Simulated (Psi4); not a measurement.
## SiH₂O₂F: energy and gradient calculation

System: SiH₂O₂F, multiplicity 2, SMILES O[Si](O)F.
Method: HF/def2-TZVPP, UHF (Psi4 1.11).

The geometry comes from this level: PBE0-D4/def2-TZVP.

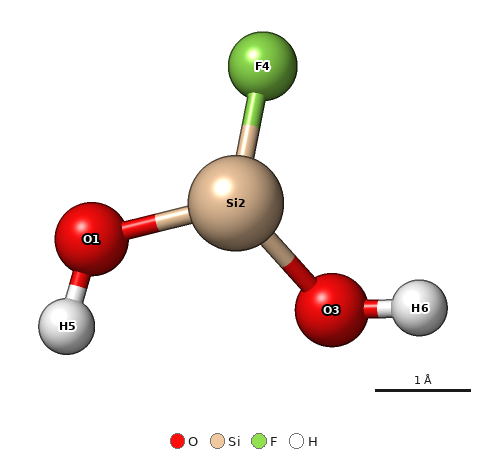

Fig. 1: The input geometry (ball-and-stick view, seen on its broad side; atoms are numbered from 1 in the order of the input). Bond lengths as drawn: F–Si 1.59 Å, H–O 0.96 Å and O–Si 1.63 to 1.64 Å.

**Key numbers**

| quantity | value |
| --- | --- |
| outcome | converged |
| total energy | −539.526854 hartree |
| basis functions | 163 |
| largest force | 1.135 eV/Å |
| ⟨S²⟩ | 0.753 |
| dipole moment | 2.84 D |
| hardware | 1 thread of Intel Xeon @ 2.50GHz (Skylake/Cascade Lake), 12 GiB of memory available, shared host |
| wall time | 9.6 s |
| peak memory | 0.3 GiB |

**Input (calc.py)**
```python
import psi4

psi4.set_memory(1600000000)
psi4.set_num_threads(1)
psi4.core.set_output_file('output.dat', False)

m = psi4.geometry("""
0 2
O     -0.887300     1.032000    -0.626300
Si     0.382900     0.026200    -0.446500
O      0.346300    -0.560700     1.083400
F      0.159400    -1.133900    -1.516300
H     -1.051600     1.658800     0.081100
H      1.092300    -1.086600     1.378500
symmetry c1
""")

psi4.set_options({
    'basis': 'def2-TZVPP',
    'reference': 'uhf',
    'scf_type': 'df',
    'guess': 'sad',
})

energy_value = psi4.gradient("scf", molecule=m)
print('gradient / Eh bohr^-1')
print(energy_value.np.round(6))
```

Launch command:
```bash
python calc.py
```

**Output**
```
gradient() will perform analytic gradient computation.

   => Loading Basis Set <=

    Name: DEF2-TZVPP
    Role: ORBITAL
    Keyword: BASIS

         ---------------------------------------------------------
                                   SCF
                              UHF Reference
                        1 Threads,   1525 MiB Core
         ---------------------------------------------------------

  ==> Geometry <==

    Molecular point group: c1
    Full point group: C1

    Geometry (in Angstrom), charge = 0, multiplicity = 2:

       Center              X                  Y                   Z               Mass
    ------------   -----------------  -----------------  -----------------  -----------------
         O           -0.950629576071     1.188755820101    -0.224764377859    15.994914619570
         SI           0.319570423929     0.182955820101    -0.044964377859    27.976926534650
         O            0.282970423929    -0.403944179899     1.484935622141    15.994914619570
         F            0.096070423929    -0.977144179899    -1.114764377859    18.998403162730
         H           -1.114929576071     1.815555820101     0.482635622141     1.007825032230
         H            1.028970423929    -0.929844179899     1.780035622141     1.007825032230

  Running in c1 symmetry.

  Rotational constants: A =      0.24984  B =      0.23666  C =      0.13297 [cm^-1]
  Rotational constants: A =   7489.92186  B =   7094.76714  C =   3986.38604 [MHz]
  Nuclear repulsion =  177.531812318365184

  Charge       = 0
  Multiplicity = 2
  Electrons    = 41
  Nalpha       = 21
  Nbeta        = 20

  ==> Algorithm <==

  SCF Algorithm Type is DF.
  DIIS enabled.
  MOM disabled.
  Fractional occupation disabled.
  Guess Type is SAD.
  Energy threshold   = 1.00e-08
  Density threshold  = 1.00e-08
  Integral threshold = 1.00e-12

  ==> Primary Basis <==

  Basis Set: DEF2-TZVPP
    Blend: DEF2-TZVPP
    Number of shells: 59
    Number of basis functions: 163
    Number of Cartesian functions: 186
    Spherical Harmonics?: true
    Max angular momentum: 3

   => Loading Basis Set <=

    Name: (DEF2-TZVPP AUX)
    Role: JKFIT
    Keyword: DF_BASIS_SCF

  ==> Integral Setup <==

  DFHelper Memory: AOs need 0.083 GiB; user supplied 1.118 GiB.
  SCF_SUBTYPE=INCORE selected. In-core MEM_DF algorithm will be used.
  Using in-core AOs.

  ==> MemDFJK: Density-Fitted J/K Matrices <==

    J tasked:                   Yes
    K tasked:                   Yes
    wK tasked:                   No
    Memory [MiB]:              1144
    Algorithm:                 Core
    Schwarz Cutoff:           1E-12
    Mask sparsity (%):       2.7777
    Fitting Condition:        1E-10

   => Auxiliary Basis Set <=

  Basis Set: (DEF2-TZVPP AUX)
    Blend: DEF2-UNIVERSAL-JKFIT
    Number of shells: 125
    Number of basis functions: 395
    Number of Cartesian functions: 474
    Spherical Harmonics?: true
    Max angular momentum: 4

  Minimum eigenvalue in the overlap matrix is 1.7876802132E-03.
  Reciprocal condition number of the overlap matrix is 3.1692684222E-04.
    Using symmetric orthogonalization.

  ==> Pre-Iterations <==

  SCF Guess: Superposition of Atomic Densities via on-the-fly atomic UHF (no occupation information).

   -------------------------
    Irrep   Nso     Nmo
   -------------------------
     A        163     163
   -------------------------
    Total     163     163
   -------------------------

  ==> Iterations <==

                           Total Energy        Delta E     RMS |[F,P]|

   @DF-UHF iter SAD:  -538.38760899803253   -5.38388e+02   0.00000e+00
   @DF-UHF iter   1:  -539.35195819510909   -9.64349e-01   4.17417e-03 DIIS/ADIIS
   @DF-UHF iter   2:  -539.46422176690862   -1.12264e-01   2.71769e-03 DIIS/ADIIS
   @DF-UHF iter   3:  -539.52502480134353   -6.08030e-02   2.55181e-04 DIIS/ADIIS
   @DF-UHF iter   4:  -539.52667081634979   -1.64602e-03   7.24986e-05 DIIS
   @DF-UHF iter   5:  -539.52682902724928   -1.58211e-04   2.59792e-05 DIIS
   @DF-UHF iter   6:  -539.52684925397421   -2.02267e-05   1.15704e-05 DIIS
   @DF-UHF iter   7:  -539.52685301730514   -3.76333e-06   3.87528e-06 DIIS
   @DF-UHF iter   8:  -539.52685368780215   -6.70497e-07   1.42149e-06 DIIS
   @DF-UHF iter   9:  -539.52685378238505   -9.45829e-08   4.48164e-07 DIIS
   @DF-UHF iter  10:  -539.52685379033937   -7.95433e-09   1.80145e-07 DIIS
   @DF-UHF iter  11:  -539.52685379119043   -8.51060e-10   8.10722e-08 DIIS
   @DF-UHF iter  12:  -539.52685379138848   -1.98042e-10   2.69721e-08 DIIS
   @DF-UHF iter  13:  -539.52685379141792   -2.94449e-11   9.32073e-09 DIIS
  Energy and wave function converged.

  ==> Post-Iterations <==

   @Spin Contamination Metric:   3.103529115E-03
   @S^2 Expected:                7.500000000E-01
   @S^2 Observed:                7.531035291E-01
   @S   Expected:                5.000000000E-01
   @S   Observed:                5.000000000E-01

    Orbital Energies [Eh]
    ---------------------

    Alpha Occupied:

       1A    -68.849954     2A    -26.287521     3A    -20.582122
       4A    -20.576021     5A     -6.190370     6A     -4.301434
       7A     -4.295129     8A     -4.294573     9A     -1.592951
      10A     -1.379789    11A     -1.356783    12A     -0.800366
      13A     -0.733989    14A     -0.715526    15A     -0.672270
      16A     -0.655875    17A     -0.608540    18A     -0.585487
      19A     -0.548748    20A     -0.543032    21A     -0.366018

    Alpha Virtual:

      22A      0.124378    23A      0.132293    24A      0.164644
      25A      0.196159    26A      0.215523    27A      0.304125
      28A      0.343417    29A      0.349386    30A      0.413346
      31A      0.466688    32A      0.494196    33A      0.499210
      34A      0.527898    35A      0.565280    36A      0.582667
      37A      0.616585    38A      0.642474    39A      0.662125
      40A      0.681375    41A      0.694853    42A      0.708979
      43A      0.801683    44A      0.822992    45A      0.845485
      46A      0.883104    47A      0.912906    48A      0.921762
      49A      0.932100    50A      0.961783    51A      1.062827
      52A      1.094145    53A      1.152649    54A      1.152841
      55A      1.203883    56A      1.217858    57A      1.236752
      58A      1.246629    59A      1.304890    60A      1.347676
      61A      1.381638    62A      1.421224    63A      1.475553
      64A      1.481627    65A      1.503229    66A      1.574574
      67A      1.618297    68A      1.648695    69A      1.871596
      70A      1.894901    71A      2.030836    72A      2.049908
      73A      2.088791    74A      2.150073    75A      2.163902
      76A      2.220743    77A      2.263138    78A      2.322220
      79A      2.367784    80A      2.412094    81A      2.432702
      82A      2.505686    83A      2.723215    84A      2.768925
      85A      2.836155    86A      2.907947    87A      2.953525
      88A      3.093214    89A      3.112043    90A      3.225703
      91A      3.268071    92A      3.489040    93A      3.528842
      94A      3.537698    95A      3.544151    96A      3.664010
      97A      3.673128    98A      3.743806    99A      3.771542
     100A      3.794269   101A      3.865331   102A      3.935500
     103A      3.964041   104A      4.126290   105A      4.146536
     106A      4.158006   107A      4.316747   108A      4.334767
     109A      4.350192   110A      4.379580   111A      4.415436
     112A      4.606630   113A      4.623425   114A      4.831162
     115A      4.883395   116A      4.964946   117A      5.218674
     118A      5.261744   119A      5.427718   120A      5.471451
     121A      5.643152   122A      5.680810   123A      5.709925
     124A      5.746438   125A      5.872733   126A      5.893680
     127A      5.977987   128A      6.044035   129A      6.694466
     130A      6.905958   131A      6.910018   132A      6.969860
     133A      7.010922   134A      7.028125   135A      7.036098
     136A      7.057225   137A      7.060896   138A      7.091995
     139A      7.138426   140A      7.150031   141A      7.188586
     142A      7.277751   143A      7.404144   144A      7.407514
     145A      7.414166   146A      7.448108   147A      7.489976
     148A      7.508305   149A      7.652564   150A      7.695263
     151A      7.780426   152A      7.798544   153A      7.979373
     154A      8.029946   155A      8.947778   156A      8.973272
     157A      9.226775   158A      9.287302   159A      9.534826
     160A     12.182464   161A     45.230623   162A     45.233267
     163A     58.763211

    Beta Occupied:

       1A    -68.843541     2A    -26.283931     3A    -20.577404
       4A    -20.571801     5A     -6.180004     6A     -4.291042
       7A     -4.290596     8A     -4.282566     9A     -1.582415
      10A     -1.366511    11A     -1.343926    12A     -0.785360
      13A     -0.727176    14A     -0.700815    15A     -0.658008
      16A     -0.649935    17A     -0.579020    18A     -0.570068
      19A     -0.540947    20A     -0.528334

    Beta Virtual:

      21A      0.057369    22A      0.138706    23A      0.145127
      24A      0.187210    25A      0.213717    26A      0.234707
      27A      0.349692    28A      0.375195    29A      0.381468
      30A      0.418510    31A      0.476261    32A      0.511021
      33A      0.516981    34A      0.541788    35A      0.579027
      36A      0.597943    37A      0.621366    38A      0.649002
      39A      0.666721    40A      0.684345    41A      0.704420
      42A      0.720244    43A      0.810009    44A      0.830940
      45A      0.848524    46A      0.884709    47A      0.915254
      48A      0.927715    49A      0.938013    50A      0.967332
      51A      1.066310    52A      1.099076    53A      1.158449
      54A      1.179427    55A      1.216581    56A      1.241054
      57A      1.249206    58A      1.260691    59A      1.325519
      60A      1.365707    61A      1.406997    62A      1.424916
      63A      1.487931    64A      1.508018    65A      1.517029
      66A      1.584061    67A      1.629053    68A      1.658846
      69A      1.881694    70A      1.905028    71A      2.034216
      72A      2.052876    73A      2.093320    74A      2.155317
      75A      2.170239    76A      2.227375    77A      2.267305
      78A      2.326041    79A      2.372814    80A      2.417067
      81A      2.437418    82A      2.509284    83A      2.727711
      84A      2.774171    85A      2.839068    86A      2.910719
      87A      2.958487    88A      3.098737    89A      3.118227
      90A      3.231009    91A      3.270755    92A      3.491366
      93A      3.530027    94A      3.538410    95A      3.544767
      96A      3.665999    97A      3.674841    98A      3.749235
      99A      3.773858   100A      3.799014   101A      3.870256
     102A      3.935509   103A      3.964895   104A      4.127076
     105A      4.148419   106A      4.160409   107A      4.317458
     108A      4.335249   109A      4.351880   110A      4.380573
     111A      4.419400   112A      4.608296   113A      4.624919
     114A      4.834405   115A      4.890845   116A      4.968853
     117A      5.220269   118A      5.263679   119A      5.431120
     120A      5.475571   121A      5.647607   122A      5.685602
     123A      5.714345   124A      5.750653   125A      5.876437
     126A      5.897334   127A      5.982429   128A      6.048207
     129A      6.711406   130A      6.910488   131A      6.914849
     132A      6.974175   133A      7.013625   134A      7.033685
     135A      7.039259   136A      7.063778   137A      7.064709
     138A      7.096440   139A      7.143312   140A      7.156454
     141A      7.193257   142A      7.283507   143A      7.405455
     144A      7.408947   145A      7.416449   146A      7.450508
     147A      7.493617   148A      7.511243   149A      7.655050
     150A      7.697838   151A      7.782791   152A      7.801574
     153A      7.982540   154A      8.033887   155A      8.951126
     156A      8.976885   157A      9.233209   158A      9.291142
     159A      9.540244   160A     12.191585   161A     45.233126
     162A     45.235933   163A     58.765383

    Final Occupation by Irrep:
              A
    DOCC [    20 ]
    SOCC [     1 ]
    NA   [    21 ]
    NB   [    20 ]

  @DF-UHF Final Energy:  -539.52685379141792

   => Energetics <=

    Nuclear Repulsion Energy =            177.5318123183651835
    One-Electron Energy =               -1102.8274325605693775
    Two-Electron Energy =                 385.7687664507863019
    Total Energy =                       -539.5268537914179205

  UHF NO Occupations:
  HONO-2 :   19  A 1.9996835
  HONO-1 :   20  A 1.9990262
  HONO-0 :   21  A 1.0000000
  LUNO+0 :   22  A 0.0009738
  LUNO+1 :   23  A 0.0003165
  LUNO+2 :   24  A 0.0001476
  LUNO+3 :   25  A 0.0000332

Computation Completed

Properties will be evaluated at   0.000000,   0.000000,   0.000000 [a0]

Properties computed using the SCF density matrix

 Multipole Moments:

 ------------------------------------------------------------------------------------
     Multipole            Electronic (a.u.)      Nuclear  (a.u.)        Total (a.u.)
 ------------------------------------------------------------------------------------

 L = 1.  Multiply by 2.5417464519 to convert [e a0] to [Debye]
 Dipole X            :          0.8370109           -0.1674536            0.6695574
 Dipole Y            :         -1.3809863            1.7598804            0.3788941
 Dipole Z            :         -2.3652001            3.1778778            0.8126777
 Magnitude           :                                                    1.1190679

 ------------------------------------------------------------------------------------

	total time  =          4 seconds =       0.07 minutes

         ------------------------------------------------------------
                                   SCF GRAD
         ------------------------------------------------------------

  ==> Geometry <==

    Molecular point group: c1
    Full point group: C1

    Geometry (in Angstrom), charge = 0, multiplicity = 2:

       Center              X                  Y                   Z               Mass
    ------------   -----------------  -----------------  -----------------  -----------------
         O           -0.950629576071     1.188755820101    -0.224764377859    15.994914619570
         SI           0.319570423929     0.182955820101    -0.044964377859    27.976926534650
         O            0.282970423929    -0.403944179899     1.484935622141    15.994914619570
         F            0.096070423929    -0.977144179899    -1.114764377859    18.998403162730
         H           -1.114929576071     1.815555820101     0.482635622141     1.007825032230
         H            1.028970423929    -0.929844179899     1.780035622141     1.007825032230

  Nuclear repulsion =  177.531812318365184

  ==> Basis Set <==

  Basis Set: DEF2-TZVPP
    Blend: DEF2-TZVPP
    Number of shells: 59
    Number of basis functions: 163
    Number of Cartesian functions: 186
    Spherical Harmonics?: true
    Max angular momentum: 3

  ==> DFJKGrad: Density-Fitted SCF Gradients <==

    Gradient:                    1
    J tasked:                  Yes
    K tasked:                  Yes
    wK tasked:                  No
    Integrals threads:           1
    Memory [MiB]:             1144
    Schwarz Cutoff:          1E-12
    Fitting Condition:       1E-10

   => Auxiliary Basis Set <=

  Basis Set: (DEF2-TZVPP AUX)
    Blend: DEF2-UNIVERSAL-JKFIT
    Number of shells: 125
    Number of basis functions: 395
    Number of Cartesian functions: 474
    Spherical Harmonics?: true
    Max angular momentum: 4

  -Total Gradient:
     Atom            X                  Y                   Z
    ------   -----------------  -----------------  -----------------
       1       -0.008508990976    -0.006854607604    -0.018440472565
       2        0.015647863667     0.009222778577     0.001933582584
       3       -0.019228329722     0.007754814187     0.007597747990
       4       -0.003184016666    -0.012404588862    -0.012810540966
       5       -0.002242623857     0.013781695320     0.016378396915
       6        0.017516097554    -0.011500091614     0.005341286042

	total time  =          3 seconds =       0.05 minutes
```

**Standard output**
```
gradient / Eh bohr^-1
[[-0.008509 -0.006855 -0.01844 ]
 [ 0.015648  0.009223  0.001934]
 [-0.019228  0.007755  0.007598]
 [-0.003184 -0.012405 -0.012811]
 [-0.002243  0.013782  0.016378]
 [ 0.017516 -0.0115    0.005341]]
```
